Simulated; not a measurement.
```xyz
9

Si   -0.6247    0.4153   -0.0850
O     1.6577   -1.2665    0.3611
H    -0.4354   -0.4652   -1.2682
H    -0.8947   -0.4062    1.1223
O    -1.8850    1.4573   -0.3561
H     2.2123   -0.8786    1.0424
H     0.5366    1.3123    0.1108
H     2.1848   -1.2399   -0.4412
H    -2.7515    1.0716   -0.4861
```

The product side of a reaction path; geometry: PBE0-D4/def2-TZVP.

Computed with RKS PBE0-D4/def2-TZVPP.

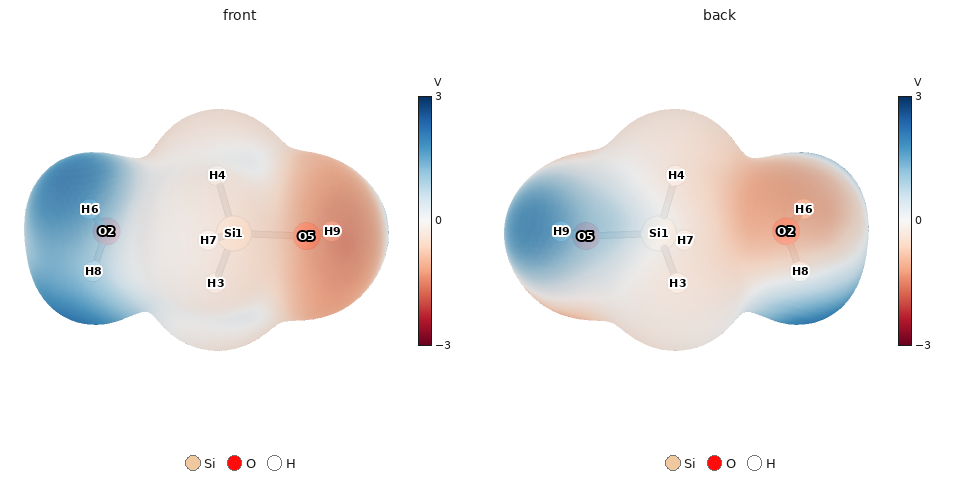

H₄OSi···H₂O. The electrostatic potential painted on the density surface at 0.001 e/bohr³, seen from the front and from behind; the colour scale runs from red (negative) to blue (positive).

Where is the surface potential most negative and most positive?

Answer. The most negative region (about −1.4 V, or −32 kcal/mol for a unit charge) lies over O5, the most positive (about +2.0 V, or +46 kcal/mol for a unit charge) over H6 and H8. O5 is a likely acceptor of a hydrogen bond.

The PBE0-D4/def2-TZVPP run behind this (9 atoms in its input) took 2.2 s (wall time) on 2 threads (processor not recorded). Command: `dft run in.yaml --threads 2 --pin off --events-out ev --progress --plain --max-ram 4352MiB`. The program was a development build.
